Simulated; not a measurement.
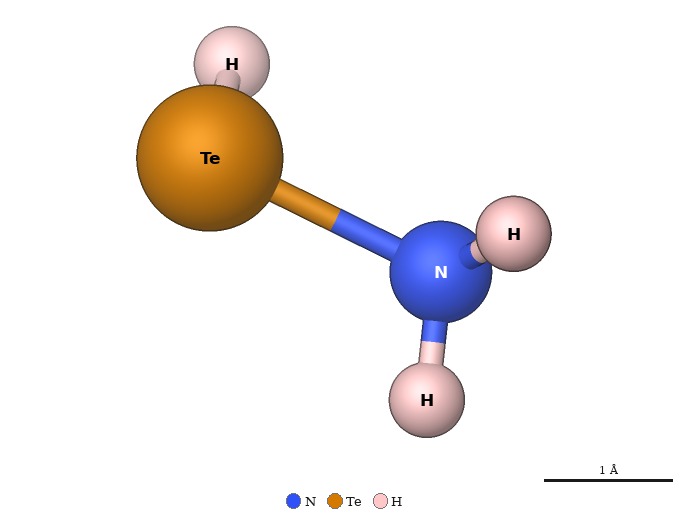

Depth is shown by fading: the farther an atom, the more it takes the colour of the background. The computed structure is the end point of a PBE0-D4/def2-TZVP optimisation. No frequency run is at hand to confirm it as a minimum. Masses are those of the most abundant isotopes; constants are for the rigid equilibrium geometry.

### What kind of rotor is it, and what are its rotational constants in MHz?

An asymmetric top (Cs): A = 112820, B = 8025, C = 7807 MHz. Ray's parameter κ is −1.00, close to the prolate limit.

Time and hardware: the PBE0-D4/def2-TZVP run behind this (5 atoms in its input) needed 10 s of wall time on 2 threads of Arm Neoverse V1. The host was shared, so the time is rough. The program was a development build.
